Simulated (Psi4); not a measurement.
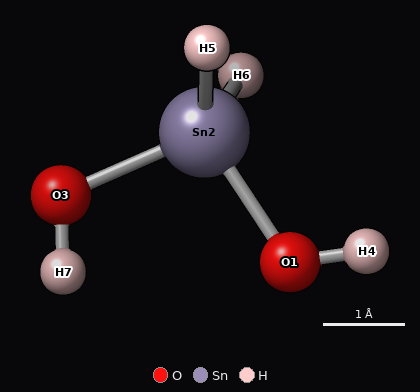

Figure 1. The starting structure (ball-and-stick view, seen on its broad side; atoms are numbered from 1 in the order of the input). Sticks mark near contacts. Bond lengths as drawn: H–O 0.96 Å, H–Sn 1.71 Å and O–Sn 1.95 to 1.96 Å.

# SnH4O2: geometry relaxation (part 1 of 2)

- system: SnH4O2
- method: PBE0/def2-TZVP, RKS, dispersion D4, core potentials def2 (Psi4 1.11)

The geometry comes from this level: own PBE0/def2-TZVP.

Input file (calc.py)
```python
import psi4

psi4.set_memory('3300 MB')
psi4.set_num_threads(2)
psi4.core.set_output_file('h4o2sn.out', False)

mol = psi4.geometry("""
O     -1.126170    -0.789800    -0.676210
Sn     0.053120     0.511670     0.203510
O      1.635920    -0.591080     0.503180
H     -2.009770    -0.476810    -0.879550
H      0.443190     1.784830    -0.863220
H     -0.592250     0.993610     1.707620
H      1.508460    -1.478690     0.156990
units angstrom
symmetry c1
""")

psi4.set_options({
    'basis': 'def2-TZVP',
    'reference': 'rks',
    'scf_type': 'df',
    'geom_maxiter': 50,
    'max_force_g_convergence': 0.0002,
})

e = psi4.optimize("pbe0-d4")
print(f'pbe0-d4 energy: {e:.10f} Eh')
print(mol.to_string(dtype='xyz', units='Angstrom'))
```

Launched with:
```bash
python calc.py
```

Log
```
gradient() will perform analytic gradient computation.

   => Loading Basis Set <=

    Name: DEF2-TZVP
    Role: ORBITAL
    Keyword: BASIS

    !!!  WARNING: ECP capability is in beta. Please check occupations closely.  !!!

   => PBE0-D4(BJ,EEQ)ATM: Empirical Dispersion <=

        a1 =       0.400856
        a2 =       5.029288
       alp =      16.000000
        s6 =       1.000000
        s8 =       1.200655
        s9 =       1.000000
        ga =       3.000000
        gc =       2.000000
        wf =       6.000000

         ---------------------------------------------------------
                                   SCF
                              RKS Reference
                        2 Threads,   3147 MiB Core
         ---------------------------------------------------------

  ==> Geometry <==

    Molecular point group: c1
    Full point group: C1

    Geometry (in Angstrom), charge = 0, multiplicity = 1:

       Center              X                  Y                   Z               Mass
    ------------   -----------------  -----------------  -----------------  -----------------
         O           -1.215105718747    -1.046930739085    -0.815743258043    15.994914619570
         SN          -0.035815718747     0.254539260915     0.063976741957   119.902201630000
         O            1.546984281253    -0.848210739085     0.363646741957    15.994914619570
         H           -2.098705718747    -0.733940739085    -1.019083258043     1.007825032230
         H            0.354254281253     1.527699260915    -1.002753258043     1.007825032230
         H           -0.681185718747     0.736479260915     1.568086741957     1.007825032230
         H            1.419524281253    -1.735820739085     0.017456741957     1.007825032230

  Running in c1 symmetry.

  Rotational constants: A =      0.33320  B =      0.20121  C =      0.13379 [cm^-1]
  Rotational constants: A =   9988.95916  B =   6032.10799  C =   4011.02537 [MHz]
  Nuclear repulsion =  147.301475338020339

  Charge       = 0
  Multiplicity = 1
  Electrons    = 42
  Nalpha       = 21
  Nbeta        = 21

  ==> Algorithm <==

  SCF Algorithm Type is DF.
  DIIS enabled.
  MOM disabled.
  Fractional occupation disabled.
  Guess Type is SAD.
  Energy threshold   = 1.00e-08
  Density threshold  = 1.00e-08
  Integral threshold = 1.00e-12

  ==> Primary Basis <==

  Basis Set: DEF2-TZVP
    Blend: DEF2-TZVP
    Number of shells: 54
    Number of basis functions: 136
    Number of Cartesian functions: 155
    Spherical Harmonics?: true
    Max angular momentum: 3

  Core potential: DEF2-TZVP
    Number of shells: 4
    Number of ECP primitives: 18
    Number of ECP core electrons: 28
    Max angular momentum: 3

  ==> DFT Potential <==

   => LibXC <=

    Version 7.1.2

   => Composite Functional: PBE0-D4BJEEQATM <=

    PBE0-d4bjeeqatm Hyb-GGA Exchange-Correlation Functional

    Deriv               =              1
    GGA                 =           TRUE
    Meta                =          FALSE

    Exchange Hybrid     =           TRUE
    MP2 Hybrid          =          FALSE

   => Exchange Functionals <=

    0.7500   Perdew, Burke & Ernzerhof

   => Exact (HF) Exchange <=

    0.2500               HF

   => Correlation Functionals <=

    1.0000   Perdew, Burke & Ernzerhof

   => LibXC Density Thresholds  <==

    XC_HYB_GGA_XC_PBEH:  1.00E-15

   => Molecular Quadrature <=

    Radial Scheme          =       TREUTLER
    Pruning Scheme         =           NONE
    Nuclear Scheme         =       TREUTLER

    Blocking Scheme        =         OCTREE
    BS radius alpha        =              1
    Pruning alpha          =              1
    Radial Points          =             75
    Spherical Points       =            302
    Total Points           =         152911
    Total Blocks           =           1203
    Max Points             =            256
    Max Functions          =            134
    Weights Tolerance      =       1.00E-15

   => Loading Basis Set <=

    Name: (DEF2-TZVP AUX)
    Role: JKFIT
    Keyword: DF_BASIS_SCF

  ==> Integral Setup <==

  DFHelper Memory: AOs need 0.066 GiB; user supplied 1.864 GiB.
  SCF_SUBTYPE=INCORE selected. In-core MEM_DF algorithm will be used.
  Using in-core AOs.

  ==> MemDFJK: Density-Fitted J/K Matrices <==

    J tasked:                   Yes
    K tasked:                   Yes
    wK tasked:                   No
    Memory [MiB]:              1909
    Algorithm:                 Core
    Schwarz Cutoff:           1E-12
    Mask sparsity (%):       1.7517
    Fitting Condition:        1E-10

   => Auxiliary Basis Set <=

  Basis Set: (DEF2-TZVP AUX)
    Blend: DEF2-UNIVERSAL-JKFIT
    Number of shells: 120
    Number of basis functions: 444
    Number of Cartesian functions: 575
    Spherical Harmonics?: true
    Max angular momentum: 5

  Cached 100.0% of DFT collocation blocks in 0.441 [GiB].

  Minimum eigenvalue in the overlap matrix is 3.0559743066E-03.
  Reciprocal condition number of the overlap matrix is 5.7322007850E-04.
    Using symmetric orthogonalization.

  ==> Pre-Iterations <==

  SCF Guess: Superposition of Atomic Densities via on-the-fly atomic UHF (no occupation information).

 WARNING: Atomic UHF is not converging! Try casting from a smaller basis or call Rob at CCMST.
   -------------------------
    Irrep   Nso     Nmo
   -------------------------
     A        136     136
   -------------------------
    Total     136     136
   -------------------------

  ==> Iterations <==

                           Total Energy        Delta E     RMS |[F,P]|

   @DF-RKS iter SAD:  -365.29949482190619   -3.65299e+02   0.00000e+00
   @DF-RKS iter   1:  -366.60427772816303   -1.30478e+00   8.34596e-03 DIIS/ADIIS
   @DF-RKS iter   2:  -365.60285582922450    1.00142e+00   1.39633e-02 DIIS/ADIIS
   @DF-RKS iter   3:  -367.06158954954356   -1.45873e+00   1.73272e-03 DIIS/ADIIS
   @DF-RKS iter   4:  -367.08047612327624   -1.88866e-02   5.13639e-04 DIIS/ADIIS
   @DF-RKS iter   5:  -367.08172866171896   -1.25254e-03   1.83326e-04 DIIS/ADIIS
   @DF-RKS iter   6:  -367.08191988316071   -1.91221e-04   7.30871e-05 DIIS
   @DF-RKS iter   7:  -367.08195591369770   -3.60305e-05   1.26521e-05 DIIS
   @DF-RKS iter   8:  -367.08195687131229   -9.57615e-07   1.42497e-06 DIIS
   @DF-RKS iter   9:  -367.08195688811054   -1.67983e-08   2.57198e-07 DIIS
   @DF-RKS iter  10:  -367.08195688861019   -4.99654e-10   4.18380e-08 DIIS
   @DF-RKS iter  11:  -367.08195688862816   -1.79625e-11   7.02434e-09 DIIS
  Energy and wave function converged.

  ==> Post-Iterations <==

   Electrons on quadrature grid:
      Ntotal   =   41.9999965416 ; deviation = -3.458e-06

    Orbital Energies [Eh]
    ---------------------

    Doubly Occupied:

       1A    -19.196237     2A    -19.190791     3A     -5.161064
       4A     -3.495428     5A     -3.493629     6A     -3.492541
       7A     -1.086240     8A     -1.073214     9A     -1.060293
      10A     -1.057971    11A     -1.057057    12A     -0.989424
      13A     -0.964383    14A     -0.555360    15A     -0.486398
      16A     -0.441699    17A     -0.379374    18A     -0.349151
      19A     -0.345544    20A     -0.320316    21A     -0.303342

    Virtual:

      22A     -0.017929    23A     -0.010964    24A      0.022270
      25A      0.067657    26A      0.079932    27A      0.102572
      28A      0.107293    29A      0.135297    30A      0.160166
      31A      0.203054    32A      0.223710    33A      0.248817
      34A      0.295824    35A      0.304728    36A      0.340790
      37A      0.370102    38A      0.415984    39A      0.444294
      40A      0.450299    41A      0.516960    42A      0.527803
      43A      0.549862    44A      0.559151    45A      0.615975
      46A      0.648759    47A      0.664389    48A      0.680008
      49A      0.717285    50A      0.734786    51A      0.761922
      52A      0.775375    53A      0.814161    54A      0.865381
      55A      0.908312    56A      0.946146    57A      0.956263
      58A      1.019905    59A      1.075054    60A      1.114427
      61A      1.138013    62A      1.179262    63A      1.200530
      64A      1.286104    65A      1.343787    66A      1.490555
      67A      1.513208    68A      1.641979    69A      1.667011
      70A      1.684714    71A      1.699857    72A      1.718144
      73A      1.720183    74A      1.775201    75A      1.815902
      76A      1.825710    77A      2.001659    78A      2.102317
      79A      2.106471    80A      2.116728    81A      2.179959
      82A      2.213344    83A      2.253716    84A      2.288333
      85A      2.347405    86A      2.364520    87A      2.411309
      88A      2.415610    89A      2.435508    90A      2.450270
      91A      2.460940    92A      2.504128    93A      2.664799
      94A      2.694371    95A      2.701709    96A      2.703208
      97A      2.738474    98A      2.814521    99A      2.896961
     100A      2.921765   101A      3.120378   102A      3.301253
     103A      3.734298   104A      3.810468   105A      3.826349
     106A      5.132138   107A      5.157871   108A      5.162522
     109A      5.171430   110A      5.201970   111A      5.210205
     112A      5.222523   113A      5.238463   114A      5.422685
     115A      5.432248   116A      5.461323   117A      5.470809
     118A      6.208509   119A      6.211874   120A      6.351129
     121A      6.391405   122A      6.452000   123A      6.472442
     124A      6.477366   125A      6.526451   126A      6.758701
     127A      6.761652   128A      7.004670   129A      7.022449
     130A     36.511434   131A     36.929335   132A     37.004559
     133A     37.015509   134A     43.480177   135A     43.534754
     136A    113.668872

    Final Occupation by Irrep:
              A
    DOCC [    21 ]
    NA   [    21 ]
    NB   [    21 ]

  @DF-RKS Final Energy:  -367.08195688862816

   => Energetics <=

    Nuclear Repulsion Energy =            147.3014753380203388
    One-Electron Energy =                -880.0972232897449885
    Two-Electron Energy =                 393.5995238041062976
    DFT Exchange-Correlation Energy =     -27.8824810814893809
    Empirical Dispersion Energy =          -0.0032516595203719
    VV10 Nonlocal Energy =                  0.0000000000000000
    Total Energy =                       -367.0819568886281559

Computation Completed

Properties will be evaluated at   0.000000,   0.000000,   0.000000 [a0]

Properties computed using the SCF density matrix

 Multipole Moments:

 ------------------------------------------------------------------------------------
     Multipole            Electronic (a.u.)      Nuclear  (a.u.)        Total (a.u.)
 ------------------------------------------------------------------------------------

 L = 1.  Multiply by 2.5417464519 to convert [e a0] to [Debye]
 Dipole X            :         -2.3677889            1.6269971           -0.7407918
 Dipole Y            :         18.9919433          -18.4566736            0.5352697
 Dipole Z            :          4.8883932           -4.9994157           -0.1110225
 Magnitude           :                                                    0.9206585

 ------------------------------------------------------------------------------------

	total time  =          9 seconds =       0.15 minutes
```

Run time: the Psi4 run behind this (7 atoms in its input) needed 14 s of wall time on 2 threads of AMD EPYC 7R43 (Zen 3). The host was shared with other jobs, which can slow a run.
